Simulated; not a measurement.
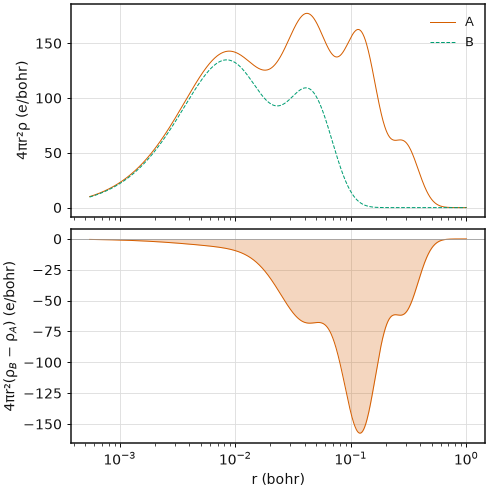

Two charge states of uranium were computed: U⁵²⁺ in [Kr] 4d4 (4d3/2: 4); U⁸⁴⁺ in [He] 2s2 2p4 (2p1/2: 2, 2p3/2: 2). Method: Dirac Kohn-Sham, PBE, spin-unpolarised, spherical densities, finite nucleus; computed with the in-house radial solver.

The plot shows both radial densities and the radial density of run B less that of run A; on the logarithmic r axis, areas aren't charges.

Question: Which run is A and which is B? Where does the charge move?

Answer: A is U⁵²⁺ in [Kr] 4d4 (4d3/2: 4); B is U⁸⁴⁺ in [He] 2s2 2p4 (2p1/2: 2, 2p3/2: 2). B holds hardly more charge than A anywhere and 32 electrons fewer where it is negative (most at r = 0.12 bohr), a net change of −32. The energy of B less that of A is 266.4 keV.

Run times: of two timed runs behind this, the shorter took 0.04 s of wall time and the longer 0.11 s, on one thread (processor not recorded).
